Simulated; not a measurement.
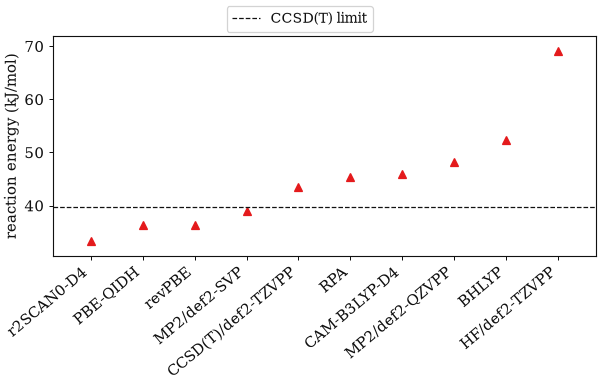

Electronic reaction energy of AlSiNH₅F ([F][AlH][NH][SiH3]) + AlSi₂H₇ ([AlH2][SiH2][SiH3]) → Al₂Si₂H₇F ([F][AlH][SiH2][SiH2][AlH2]) + SiNH₅ (N[SiH3]) (SMILES in brackets) at several levels (functionals in def2-TZVPP unless a basis is named), isolated molecules at PBE0-D4 triple-zeta geometries, minima by their frequencies, no zero-point or thermal terms. The line is frozen-core CCSD(T) at the basis limit (MP2 extrapolated from triple and quadruple zeta, plus CCSD(T) less MP2 in a smaller set). PBE-QIDH and RPA hold a correlation term that converges slowly with the basis, so part of the distance to the limit is basis error. No dispersion term is added to PBE-QIDH, revPBE and BHLYP. The distance of MP2/def2-SVP, CCSD(T)/def2-TZVPP and MP2/def2-QZVPP to the limit includes basis error.

Which level comes closest to the line (CCSD(T) limit), and which misses most?

Answer. Closest MP2/def2-SVP (39.0 kJ/mol), against 39.7 kJ/mol; farthest HF/def2-TZVPP (69.1 kJ/mol).

What range do the values span, the line included?

Answer. From 33.3 kJ/mol (r2SCAN0-D4) to 69.1 kJ/mol (HF/def2-TZVPP).

Known limits of this run: one conformer of each flexible molecule.
